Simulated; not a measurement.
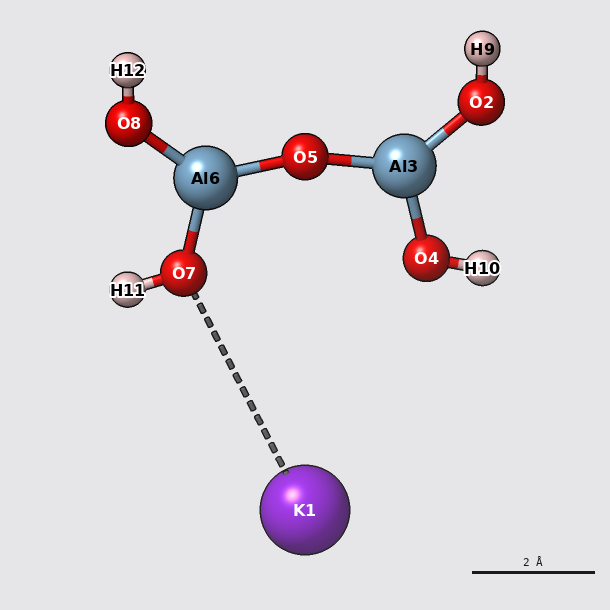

Two molecules or ions; the broken line marks their closest contact (measured against van der Waals radii). State: charge +1, singlet. Geometry: a pair of rigid molecules at a changed separation. Program: an electronic-structure code.

### Which two species are they?

K and Al2H4O5 (`[K+].[OH][Al]([OH])[O][Al]([OH])[OH]`).

### How long is the contact?

K1···O7 is 4.82 Å.

Give the counterpoise-corrected interaction energy (kcal/mol, monomers kept as in the pair) with RHF-CCSD(T) (frozen core)/def2-TZVPPD; ωB97M-V/def2-TZVPPD.

| level | interaction energy (kcal/mol) |
| --- | --- |
| RHF-CCSD(T) (frozen core)/def2-TZVPPD | −12.0 |
| ωB97M-V/def2-TZVPPD | −12.1 |

Time and hardware: 6 timed runs behind this took 12 to 42 s of wall time each (median 17 s), on one NVIDIA H100 GPU, with 2 threads (processor not recorded). Some GPUs were shared with other jobs. The program was a development build.
